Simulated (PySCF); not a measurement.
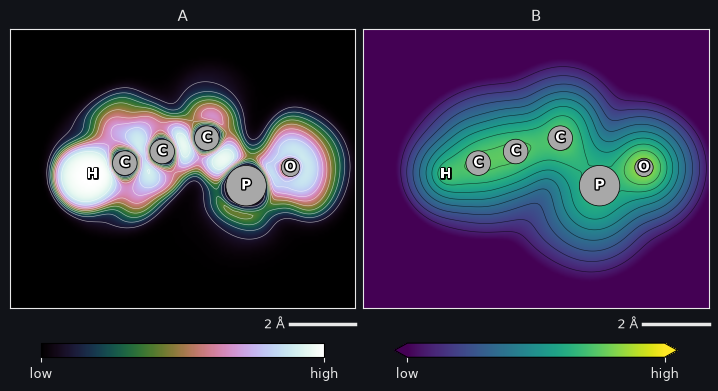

C$_{4}$H$_{6}$O$_{2}$P (charge −1): 2 fields on the plane of atoms C2, C3 and P4, with unlabelled colour scales. Grey discs cover the atomic cores.

Geometry: GFN2-xTB.

Theory: CAM-B3LYP/def2-SVPD, SCF density, gas phase in PySCF 2.14.0.

Input file:

```
{"job": {"kind": "uv", "xc": "CAM-B3LYP", "basis": "def2-SVPD", "nstates": 8, "ntriplets": 3}, "charge": -1, "multiplicity": 1}
C      2.053612     1.565827    -0.135083
C      1.575513     0.469282    -0.223045
C      0.988051    -0.828563    -0.311541
P     -0.804353    -0.785329    -0.912240
C     -1.519709     0.367219     0.366046
O     -1.360398    -2.157125    -0.724964
O     -0.869405    -0.153319    -2.258432
H      2.443382     2.539080    -0.085552
H      1.509359    -1.442537    -1.052724
H      1.010775    -1.340463     0.653273
H     -2.575619     0.480196     0.125216
H     -1.423957    -0.049863     1.365107
H     -1.031638     1.336081     0.314961
```

Run with:

```sh
OMP_NUM_THREADS=1 python probes_run.py task.json out
```

> Which field does each panel show? The fields are: electron density and electron localisation function.

Panel A: electron localisation function. Panel B: electron density. From the grid: C–C (1.20 Å): ρ at the midpoint is about 2.7 e/Å³; the ELF peaks at about 0.85 between the atoms: a multiple bond. P–O (1.49 Å): ρ at the midpoint is about 1.8 e/Å³; the ELF peaks at about 0.85 between the atoms: a polar covalent bond.

Time and hardware: the TDDFT CAM-B3LYP/def2-SVPD run behind this (13 atoms in its input) took 33 s (wall time) on one thread of Arm Neoverse V2, with a peak memory of 0.89 GiB. The host was shared with other jobs.
